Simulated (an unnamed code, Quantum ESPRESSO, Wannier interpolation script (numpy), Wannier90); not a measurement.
## free-standing triangular Pt monolayer, spacing 2.74 A: anisotropy of the anomalous Hall effect

The moments of free-standing triangular Pt monolayer, spacing 2.74 A are set along different axes. Does the Hall vector follow them, and does its size change?

Method: PBE, plane waves, spinors with spin–orbit coupling; Wannier interpolation on the unnamed code's states.

### Step 1. Set-up

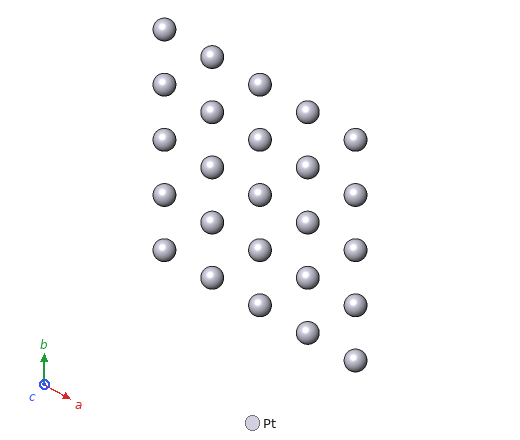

Start, viewed from above; platinum light grey. 4×4×1 cells are drawn. Some periodic images of atoms are drawn too.

The cell holds 1 atom: 1 Pt. Its edges and angles: a = 2.740 Å, b = 2.740 Å, c = 14.000 Å, α = 90.0°, β = 90.0°, γ = 120.0°. model lattice. Vacuum lies along c.

Coordinates:

```cif
data_structure
_symmetry_space_group_name_H-M 'P 1'
_symmetry_Int_Tables_number 1
_cell_length_a 2.7400
_cell_length_b 2.7400
_cell_length_c 14.0000
_cell_angle_alpha 90.000
_cell_angle_beta 90.000
_cell_angle_gamma 120.000
_cell_volume 91.02
loop_
_atom_site_label
_atom_site_type_symbol
_atom_site_fract_x
_atom_site_fract_y
_atom_site_fract_z
_atom_site_occupancy
Pt1 Pt 0.00000 0.00000 0.50000 1
```

 

### Step 2. SCF on spinors, the unnamed code

Without spin–orbit coupling the anomalous Hall conductivity of a collinear magnet vanishes, so the run uses two-component states. It also sets the energy scale for the windows of the Wannier step. With the coupling on, the direction of the moments lowers the symmetry and decides which components may be finite. A path through the zone is solved too, as a test for the model.

Starting order: parallel moments, majority spin along (0.00, 0.00, 1.00).

The input, input.yaml:

```yaml
crystal:
  lattice:
    - [2.74, 0.0, 0.0]
    - [-1.37, 2.37291, 0.0]
    - [0.0, 0.0, 14.0]
  atoms:
    - { symbol: Pt, position: [0.0, 0.0, 0.5], spin: 0.6, spin_axis: [0.0, 0.0, 1.0] }
kpoints:
  mp_grid: { grid: [9, 9, 1] }
  band_path:
    path:
      - [0.0, 0.0, 0.0]
      - [0.4999999689, 4.15e-08, 0.0]
      - [0.3333333126, 0.3333333955, 0.0]
      - [0.0, 0.0, 0.0]
    npoints: 15
scf:
  occupations: { method: fermi_dirac, width: 0.05 }
  n_extra_bands: 10
  max_iter: 120
hamiltonian:
  xc: pbe
  pseudopotentials: { kind: nc_fr }
magnetization:
  noncollinear: true
  spin_orbit: true
basis:
  ecutwfc: 910.0
output:
  write_bands: true
  eigenvalues: true
checkpoint:
  write: ck
```

Launch:

```sh
$ dft run input.yaml --threads 2 --pin off --max-ram 6144MiB --backend cpu --events-out ev --progress --plain --runs-dir out
```

Numbers of over 12 decimals in the logs are rounded to 6 here.

What it wrote:

```text
Warning: basis.ecutwfc = 910 eV is below the records' recommended 1142.878222 eV, and the density's cutoff is lower with it unless basis.ecutrho_ratio is high enough to keep the records' density cutoff: compare with a run at a higher cutoff
scf.n_extra_bands = 10 over 18 filled bands (N_el = 18.0): the run solves 28 bands
Engine: dft, x86_64-unknown-linux-gnu
Pseudopotentials: kind: nc_fr
[...]
k-point 0: bands = [... 14 lower, -3.5940, -3.5803, -1.6995, -1.4885, -1.1464, -0.9320, 0.4130, 0.4247, ... 6 higher]
  k-point 1: bands = [... 14 lower, -3.5239, -3.4638, -2.2105, -2.0434, -1.4312, -1.2239, 1.3304, 1.3723, ... 6 higher]
  k-point 2: bands = [... 14 lower, -2.9380, -2.8663, -2.6142, -2.6035, -1.6085, -1.4131, 2.9006, 2.9378, ... 6 higher]
  k-point 11: bands = [... 14 lower, -3.4534, -3.2927, -1.9015, -1.8796, 4.7352, 4.8134, 6.6477, 6.7074, ... 6 higher]
[key lines of the parts left out:]
SCF converged after 16 iterations
Magnetization: |M| = 0.2151 μB,  M = (-0.0000, -0.0000, +0.2151) μB
Free energy (F): -3558.629460 eV
Fermi energy:    -1.504159 eV
```

Wall time 45 s (2 threads of Intel Xeon at 2.70GHz, shared host); peak memory 0.71 GiB; 88 s of CPU time.

Read from the output:

| Property | Result |
| --- | --- |
| Fermi energy | -1.504 eV |
| magnetization | 0.2151 μB |

The largest moment ends at 0.18 μB, far under the largest typed one.

The cutoff lies under the one recommended for these potentials, to save time; total energies need not be converged at it.

### Step 3. The Wannier set

Hall sums need up to millions of k-points, far too many to solve directly. Wannier functions carry the Hamiltonian from a coarse mesh to any point. States in the frozen window are kept exactly on the mesh, and the wide outer window gives the s and p orbitals states to project on.

Trial orbitals: Pt 6s, Pt 6p and Pt 5d (18 spinor functions). The windows are counted from the Fermi energy of the run before: outer to 38.0 eV above it, frozen to 3.0 eV.

input.yaml, the sections that differ from step 2:

```yaml
kpoints:
  mp_grid: { grid: [9, 9, 1] }
checkpoint:
  read: ck
  post_process_only: true
output:
  wannier:
    kmesh: [6, 6, 1]
    projections:
      - { species: Pt, l: s, shell: 6 }
      - { species: Pt, l: p, shell: 6 }
      - { species: Pt, l: d, shell: 5 }
    seedname: w
    disentanglement: { window: [-8.53, 36.5], frozen_window: [-8.53, 1.5] }
# crystal, scf, hamiltonian, magnetization, basis: as in step 2
```

What it wrote:

```text
[...]
Pt: the file doesn't list 6p, so it is added from the neutral free atom
[...]
Crystal: 1 atoms, lattice volume = 91.025 Å³
Basis set: ecut = 910 eV, 5685 PW (Γ)
Bands: 28, of which v1, the nominal top of the filled ones, is band 18 counted from 1 (17 counted from 0)
Symmetry: 12 space group operations + 12 with time reversal
[...]
k-points: 12 of 81 (time reversal used)
[...]
--- Band table (eV; the first three rows and the last of 12) ---
  k-point 0: bands = [... 14 lower, -3.5940, -3.5803, -1.6995, -1.4885, -1.1464, -0.9320, 0.4130, 0.4247, ... 6 higher]
  k-point 1: bands = [... 14 lower, -3.5239, -3.4638, -2.2105, -2.0434, -1.4312, -1.2239, 1.3304, 1.3723, ... 6 higher]
  k-point 2: bands = [... 14 lower, -2.9380, -2.8663, -2.6142, -2.6035, -1.6085, -1.4131, 2.9006, 2.9378, ... 6 higher]
  k-point 11: bands = [... 14 lower, -3.4534, -3.2927, -1.9015, -1.8796, 4.7352, 4.8134, 6.6477, 6.7074, ... 6 higher]
[key lines of the parts left out:]
Magnetization: |M| = 0.2151 μB,  M = (-0.0000, -0.0000, +0.2151) μB
Free energy (F): -3558.629460 eV
Fermi energy:    -1.504159 eV
```

Elapsed: 3.8 min, on 2 threads; peak memory 1.9 GiB.

The run warns that some states missed the solver's threshold; the test on the path below shows whether that reached the model.

The run wrote the overlaps, projections and energies for the next step.

### Step 4. Sums over the zone

The Berry curvature peaks sharply where spin–orbit coupling splits states near the Fermi energy, so the sum is repeated on finer meshes, and a temperature smooths the occupation step.

A script picks the subspace from the projections, lowers the spread by a short descent, and takes spin and orbital operators from the orthonormalised projections. Pairs of states closer than 0.02 eV are damped in the spin and orbital sums (the key broadening serves the optics alone). Meshes are rounded to multiples of the Wannier mesh, and the results are averaged over the point group, which imposes its zeros and equalities. The tops of the windows are set anew from the energies on the Wannier mesh. The cell holds 14.0 Å along the normal, vacuum included. Logs give S/cm of that cell; tables and results give the sheet's conductance, and components with a current or field along the normal have no meaning. The axis is that of the majority spin, which the programs print as a positive magnetization.

The input, berry.in:

```
seed = w
model = projections
fermi_energy = -1.50416
temperature = 300
threads = 2
electrons = 10
moments = 0.000 -0.000 0.185
meshes = 66 66 1  150 150 1  222 222 1
reduce_mesh = true
outer_window = -8.53 36.05
frozen_window = -8.53 1.50
subspace_iterations = 15
spread_steps = 150
start = atomic
broadening = 0.1
plane = -0.5 -0.5 -0.0  1 0 0  0 1 0
plane_points = 61
node_window = 0.2
node_mesh = 14
tight_binding_limit = true
bands_file = bands.tsv
path = 0 0 0  0.49999997 4.15e-08 0  0.33333331 0.3333334 0  0 0 0
check_window = 1.5
```

Launch:

```sh
$ python berry.py berry.in
```

What it wrote:

```text
Wannier interpolation of Berry-phase quantities

 bands 116, functions 18, k-points 36 (6 6 1), neighbours 8
 states in the outer window: 88 to 107; frozen: 10 to 14
 subspace: Omega_I = 15.2469 A^2 after 15 iterations; least singular value of the projections 6.49e-02; spread descent 14 steps; share on the trial orbitals 0.9310
 total spread 25.0446 A^2
   n      centre (A)                     spread (A^2)
   1    0.0000    0.0000    7.0000     1.7585
   2    0.0000    0.0000    7.0000     1.7640
   3    0.0000    0.0000    7.0000     2.1509
   4    0.0000    0.0000    7.0000     2.1570
   5    0.0000    0.0000    7.0000     2.1608
   6    0.0000    0.0000    7.0000     2.1742
[...]
sums are averaged over 24 operations of the point group (12 with time reversal)
 Fermi level of the model for 10 electrons at 300 K: -1.5235 eV (-19 meV from the typed one)

 bands on the path within 1.5 eV of the Fermi level: miss against the run's own, r.m.s. 9.4 meV, largest 46 meV (436 levels)
 model ready after 5 s

 anomalous Hall conductivity at the Fermi level (S/cm)
   mesh            T = 0: yz          zx          xy    |  T: yz          zx          xy       seconds   points summed
   66   66    1          0.0         0.0      -358.3  |         0.0         0.0      -339.8       2.3      4356
  150  150    1          0.0         0.0      -360.7  |         0.0         0.0      -340.9       1.6      2340
  222  222    1          0.0         0.0      -356.4  |         0.0         0.0      -340.7       3.1      4788
 mesh 66 66 1: spin Hall z:xy x:yz y:zx     696.1      -0.2       4.9; orbital    1124.4    -172.8    -273.5; Nernst   0.000   0.000  -0.865
 mesh 150 150 1: spin Hall z:xy x:yz y:zx     696.4      -0.1       4.8; orbital    1125.0    -172.8    -271.3; Nernst   0.000   0.000  -0.808
 mesh 222 222 1: spin Hall z:xy x:yz y:zx     696.2       0.0       4.9; orbital    1125.0    -172.7    -271.1; Nernst   0.000   0.000  -0.814
 without the off-diagonal position elements, mesh 150 150 1, at T:         0.0         0.0      -338.8
 largest part removed by the averaging on the shifted mesh 66 66 1 (noise of model and mesh): ahc 0, shc 1, ohc 4

 at the Fermi level, T = 300 K: states below 10.000, density of states 2.155 /eV a cell
 anomalous Nernst conductivity yz zx xy (A/(m K)):     0.000     0.000    -0.814
 plasma energies xx yy zz (eV):    3.417    3.417    0.000
 spin moment of the model (muB):    0.000    0.000    0.186
 orbital moment about the atoms (muB):   0.0000   0.0000   0.0613
 spin Hall conductivity ((hbar/e) S/cm); rows current, columns field
   x         0.0        0.0        0.0
             0.0        0.0        0.0
             0.0       -4.9        0.0
   y         0.0        0.0        0.0
             0.0        0.0        0.0
             4.9        0.0        0.0
   z         0.0      696.2        0.0
          -696.2        0.0        0.0
             0.0        0.0        0.0
 orbital (atom-centred) Hall conductivity ((hbar/e) S/cm); rows current, columns field
   x         0.0        0.0        0.0
             0.0        0.0     -172.7
             0.0      271.1        0.0
   y         0.0        0.0      172.7
             0.0        0.0        0.0
          -271.1        0.0        0.0
   z         0.0     1125.0        0.0
         -1125.0        0.0        0.0
             0.0        0.0        0.0
[...]
curvature map on 61 x 61 points: largest |Omega| x y z (A^2)        0.0        0.0       26.5

 touching points of neighbouring bands within 0.2 eV: 9 found (0 s; the search isn't exhaustive)
    k (fractional)              lower band  E-EF (eV)  Chern number
   0.4559  -0.0695   0.0000        9       0.070 line or unresolved
  -0.0697   0.4564   0.0000        9       0.069 line or unresolved
  -0.0525  -0.2810   0.0000       11       0.137 line or unresolved
  -0.2812  -0.0523   0.0000       11       0.137 line or unresolved
   0.3823   0.0079   0.0000        9       0.181 line or unresolved
   0.0152   0.3805   0.0000        9       0.171 line or unresolved
  -0.1360  -0.1859   0.0000       11       0.008 line or unresolved
  -0.1877  -0.1344   0.0000       11       0.009 line or unresolved
   0.1699   0.1513   0.0000       11      -0.001 line or unresolved

 done after 15 s
```

It took 16 s on 2 threads; peak memory 0.33 GiB.

The model follows the run's bands within 1.5 eV of the Fermi energy to 9.4 meV r.m.s. and 46 meV at worst, inside the 50 and 400 meV that were set as limits.

On the meshes from coarse to fine the Hall conductance at 300 K reads -1.228, -1.232 and -1.231 e²/h. The last step changes it by under 1 %, so at the Fermi energy the sum has settled for this model.

On the meshes from coarse to fine the spin Hall component z:xy at 300 K reads 2.516, 2.517 and 2.516 (hbar/e) e²/h. The last step changes it by under 1 %, so at the Fermi energy the sum has settled for this model.

T = 300 K, mesh [222, 222, 1]. Anomalous Hall conductivity, xy against shift of the Fermi energy, zero at the neutral filling:

```csv
shift of the Fermi energy (eV),"anomalous Hall conductivity, xy (e²/h)"
-1.4,0.0530
-1.2,0.134
-1.0,-0.382
-0.8,0.266
-0.6,0.332
-0.4,1.40
-0.2,-0.259
0.0,-1.23
0.2,-0.143
0.4,-0.055
0.6,-0.259
0.8,-0.082
1.0,0.13
1.2,0.251
1.4,0.190
```

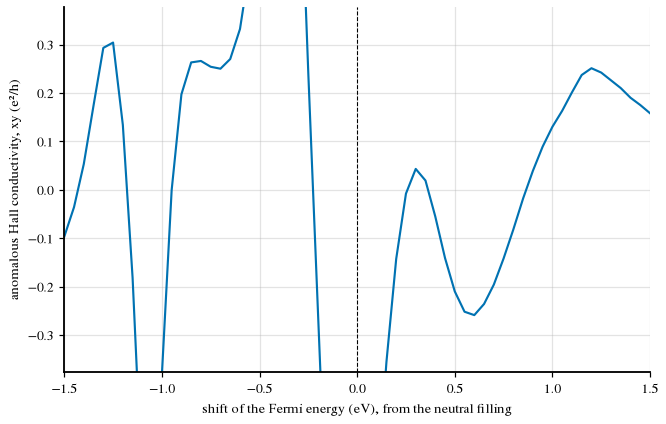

Anomalous Hall conductivity, xy against shift of the Fermi energy.

T = 300 K, mesh [222, 222, 1]. Spin Hall conductivity, z:xy against shift of the Fermi energy, zero at the neutral filling:

```csv
shift of the Fermi energy (eV),"spin Hall conductivity, z:xy ((hbar/e) e²/h)"
-1.50,-0.083
-1.25,0.059
-1.00,-0.097
-0.75,1.36
-0.50,2.81
-0.25,3.63
0.00,2.52
0.25,1.63
0.50,1.41
0.75,1.58
1.00,1.51
1.25,1.17
1.50,0.826
```

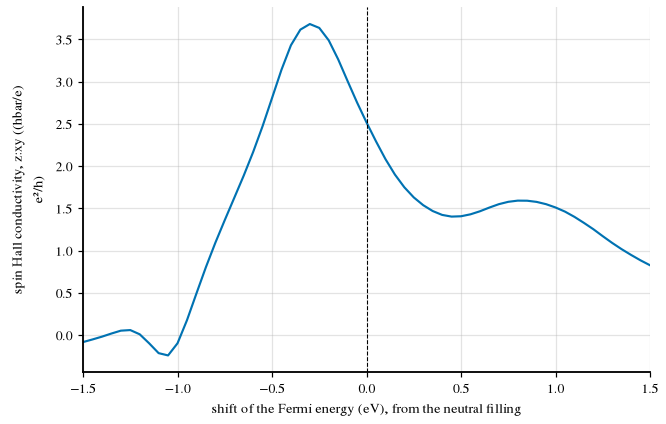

Spin Hall conductivity, z:xy, plotted against shift of the Fermi energy.

### Step 5. The state with spin–orbit coupling, the unnamed code

The moments are set along another axis, and the chain is run anew.

Starting order: parallel moments, majority spin along (1.00, 0.00, 0.00).

input.yaml, the sections that differ from step 3:

```yaml
crystal:
  lattice:
    - [2.74, 0.0, 0.0]
    - [-1.37, 2.37291, 0.0]
    - [0.0, 0.0, 14.0]
  atoms:
    - { symbol: Pt, position: [0.0, 0.0, 0.5], spin: 0.6, spin_axis: [1.0, 0.0, 0.0] }
kpoints:
  mp_grid: { grid: [9, 9, 1] }
  band_path:
    path:
      - [0.0, 0.0, 0.0]
      - [0.4999999689, 4.15e-08, 0.0]
      - [0.3333333126, 0.3333333955, 0.0]
      - [0.0, 0.0, 0.0]
    npoints: 15
output:
  write_bands: true
  eigenvalues: true
checkpoint:
  write: ck
# scf, hamiltonian, magnetization, basis: as in step 3
```

Launch:

```sh
$ dft run input.yaml --threads 2 --pin off --max-ram 6144MiB --backend cpu --events-out ev --progress --plain --runs-dir out
```

What it wrote:

```text
[...]
Crystal: 1 atoms, lattice volume = 91.025 Å³
Basis set: ecut = 910 eV, 5685 PW (Γ)
Bands: 28, of which v1, the nominal top of the filled ones, is band 18 counted from 1 (17 counted from 0)
Symmetry: 4 space group operations + 4 with time reversal
[...]
k-points: 25 of 81
Projection manifold: j_resolved (fully-relativistic pseudo-atomic orbitals)
[...]
k-point 0: bands = [... 14 lower, -3.6410, -3.5823, -1.6137, -1.6019, -1.0234, -1.0232, 0.4101, 0.4283, ... 6 higher]
  k-point 1: bands = [... 14 lower, -3.5037, -3.5029, -2.1868, -2.0715, -1.4032, -1.2442, 1.3307, 1.3728, ... 6 higher]
  k-point 2: bands = [... 14 lower, -2.9193, -2.8865, -2.6255, -2.5913, -1.5981, -1.4221, 2.8998, 2.9394, ... 6 higher]
  k-point 24: bands = [... 14 lower, -2.7039, -2.5910, -1.9892, -1.9014, 0.6982, 0.7783, 5.8700, 5.8999, ... 6 higher]
[key lines of the parts left out:]
SCF converged after 19 iterations
Magnetization: |M| = 0.1880 μB,  M = (+0.1880, +0.0000, +0.0000) μB
Free energy (F): -3558.629236 eV
Fermi energy:    -1.507477 eV
```

Elapsed: 83 s, on 2 threads; peak memory 0.8 GiB.

Read from the output:

```
Fermi energy  : -1.507 eV
magnetization : 0.1880 μB
```

The largest moment ends at 0.16 μB, far under the largest typed one.

(Continued in part 2 of 2.)

[Logs and program files are shortened in this print: banners, set-up blocks, solver, clock and traceback lines can be left out without a mark of their own.]

[Logs are printed without paths, hosts, clocks, repeated set-up lines and the standing remarks that a program may print on its own settings, such as how far it seeks lower states.]

[Hosts, paths, dates, database ids (printed as entryN), source tags and the programs' standing remarks are cut or masked in the printed files.]

[Where a cell is said to come from a database of computed structures, the database is the Materials Project.]

[Lattice constants of own cells that a recipe calls measured were typed without a cited source.]

[This study's Quantum ESPRESSO runs used version 7.5.]
